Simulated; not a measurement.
# Bond angles in amorphous 59Al₂O₃–41CaO (mol %)

Amorphous 59Al₂O₃–41CaO (mol %) at 3.20 g/cm³. 109 atoms were held at 4000 K as a melt, then quenched to 300 K at 10 K/ps, with the pair potential of Pedone and co-workers (2006); the structure is a snapshot at 300 K.

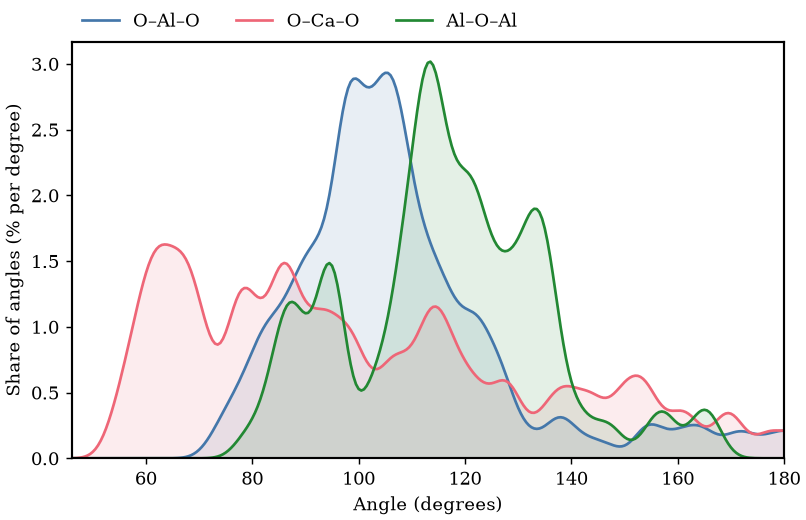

The O–Al–O angles average 107.7° with a standard deviation of 20.4°; 25 of the 34 Al atoms have four neighbours, 6 five and 3 six, counted to 2.4 Å. The O–Ca–O angles average 100.3° with a standard deviation of 32.1°; 6 of the 12 Ca atoms have seven neighbours, 3 six and 3 eight, counted to 3.2 Å. The Al–O–Al angles average 116.8° with a standard deviation of 18.7°. The curves are smoothed by 2.5°.

Unless a measurement is named, the values are calculated.

Cost of the run (SCF, PBE, Ca12Al34O63, 109 atoms, k-mesh 1×1×1, cutoff 420 eV): 15 s of wall time on 4 threads of Arm Neoverse V1, shared host.
